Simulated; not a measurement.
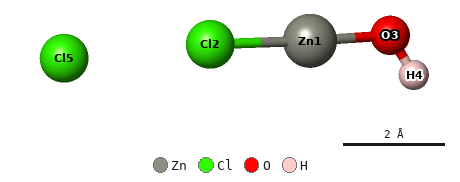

Starting structure of ZnHOCl$_{2}$ (multiplicity 2). A ball-and-stick model, seen at a tilt.

The run was meant to prepare an end point of a later path (reaction) calculation, from a guessed geometry; whether the relaxed structure still is that end point isn't judged here.

Computed with an electronic-structure code, UHF/def2-SVP.

Input
```yaml
crystal:
  periodic: [false, false, false]
  atoms:
    - { symbol: Zn, position_ang: [0.012399, -0.044661, -0.04721] }
    - { symbol: Cl, position_ang: [-0.012503, 0.045033, 2.158846] }
    - { symbol: O, position_ang: [0.018504, -0.06665, -1.825294] }
    - { symbol: H, position_ang: [0.238702, -0.859778, -2.28519] }
    - { symbol: Cl, position_ang: [-0.002403, 0.008655, 5.401747] }
magnetization:
  spin_polarized: true
  initial_magnetization: 1
basis:
  gaussian: { orbitals: def2-SVP }
hamiltonian:
  xc: hf
relax:
  f_tol: 0.03
  max_steps: 50
```

Command:
```bash
dft run input.yaml --threads 2 --pin off --max-ram 3072MiB --backend cpu --events-out ev --progress --plain --runs-dir out
```

Question: What does the optimiser find from here?

Answer: After 6 geometry steps the energy has fallen by 5.51 kJ/mol. Largest force component: 1.1 eV/Å at the start, 0.011 eV/Å at the end. Cl5 moves most after the best rigid fit: 0.27 Å. Largest moves by element: Cl 0.27 Å, H 0.08 Å, O 0.05 Å, Zn 0.04 Å. Among the contacts that change: Zn1–Cl2 2.208 → 2.136 Å, Zn1–O3 1.778 → 1.774 Å. Among the angles between lasting bonds that change: Zn1–O3–H4 119.9° → 124.0°. The run took 33 s on 2 threads of Arm Neoverse V1, on a shared host, peak memory 0.25 GiB.

History of the run:

```tsv
step	E − E(0), kJ/mol	largest force component, eV/Å
0	0.00	1.0590
1	-3.47	0.3622
2	-4.09	0.0965
3	-5.01	0.1807
4	-5.36	0.0340
5	-5.46	0.0317
6	-5.51	0.0113
```

The structure at the end:

```xyz
5

Zn    0.0124   -0.0446   -0.0878
Cl   -0.0324    0.1167    2.0413
O     0.0276   -0.0993   -1.8611
H     0.2410   -0.8682   -2.3628
Cl    0.0061   -0.0220    5.6734
```

The end point in the same view:

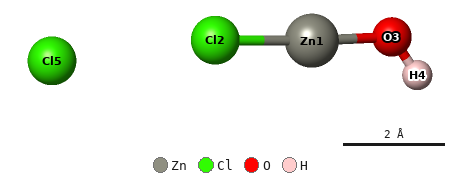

Limits of the set-up: the start holds two separate molecules, 3.2 Å apart at their closest, whose relative position is a soft coordinate and is computed without a dispersion correction; Hartree-Fock leaves out electron correlation.
